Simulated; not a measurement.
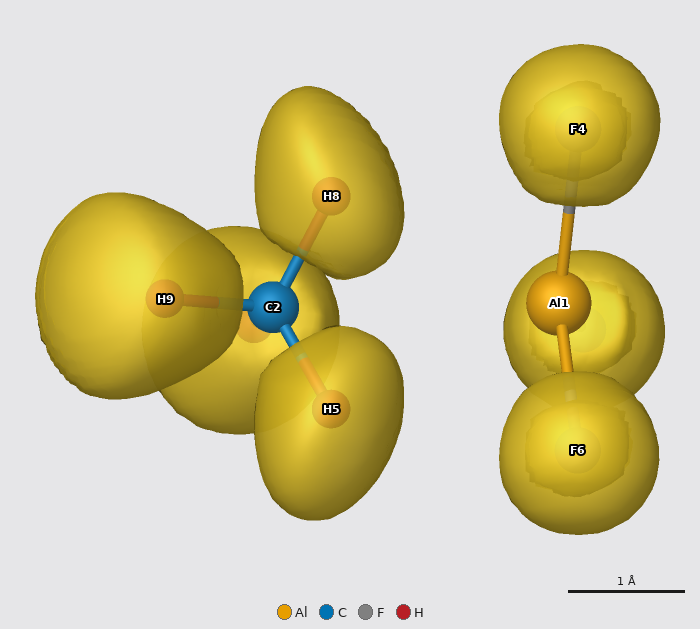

Figure 1: AlF3···CH4. Isosurface of the ELF at 0.8 (yellow), seen across its widest extent. Core shells and regions of very low density are left out.

The product side of a reaction path; geometry: PBE0-D4/def2-TZVP.

These are results of RKS PBE0-D4/def2-TZVPP, not measurements.

```xyz
9

Al   -1.0757   -0.0216   -0.7920
C     0.9385    0.0183    0.6801
F    -0.1358   -0.1031   -2.1313
F    -1.7780   -1.3928   -0.2273
H     0.3864    0.9538    0.5078
F    -1.7317    1.4207   -0.3661
H     1.7856   -0.0351    0.0021
H     0.3491   -0.9075    0.6078
H     1.2616    0.0674    1.7189
```

Question: What do the ELF domains correspond to?

Answer: The surface consists of four regions around hydrogen nuclei and three regions wrapped around F (the valence shell of each).

Values along some short contacts:
C2···Al1 (2.50 Å): the ELF peaks at about 0.65 in the valence shell of C, 0.7 Å from its nucleus, and is about 0.45 at the midpoint. Al–F (1.64 Å): the ELF peaks at about 0.85 in the valence shell of F, 0.5 Å from its nucleus, and is about 0.40 at the midpoint.

Timing: the PBE0-D4/def2-TZVPP run behind this (9 atoms in its input) needed 2.3 s of wall time on 4 threads of Arm Neoverse V1. Launch command: `dft run in.yaml --threads 4 --pin off --events-out ev --progress --plain --max-ram 9574MiB`. The host was shared with other jobs. The program was a development build.
